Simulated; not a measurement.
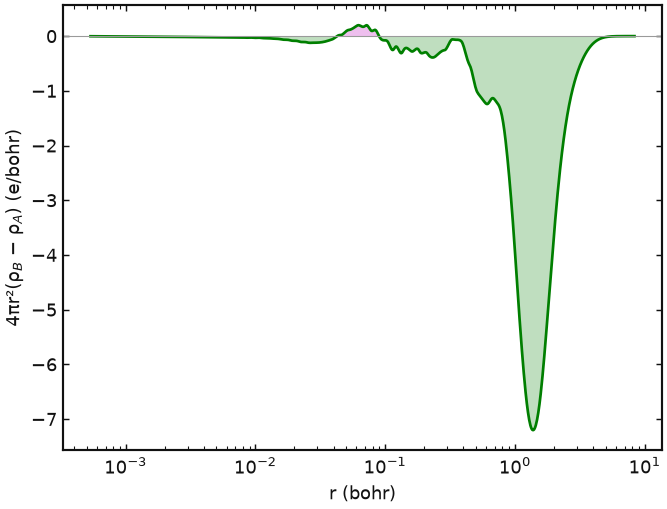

Two charge states of plutonium were computed: Pu¹⁴⁺ in [Xe] 4f14 5d10 6s1 6p1 (6p1/2: 1); Pu⁵⁺ in [Rn] 5f2 7s1 (5f5/2: 2). Theory: Dirac Kohn-Sham, BLYP, spin-unpolarised, spherical densities, finite nucleus (computed with the in-house radial solver).

The plot shows the radial density of run B less that of run A; on the logarithmic r axis, areas aren't charges.

> Assign A and B and describe the change of the density.

A is Pu⁵⁺ in [Rn] 5f2 7s1 (5f5/2: 2); B is Pu¹⁴⁺ in [Xe] 4f14 5d10 6s1 6p1 (6p1/2: 1). B holds hardly more charge than A anywhere and 9.0 electrons fewer where it is negative (most at r = 1.4 bohr), a net change of −9. The energy of B less that of A is 1272 eV.

Of two timed runs behind this, the shorter took 0.13 s of wall time and the longer 0.15 s, on one thread (processor not recorded).
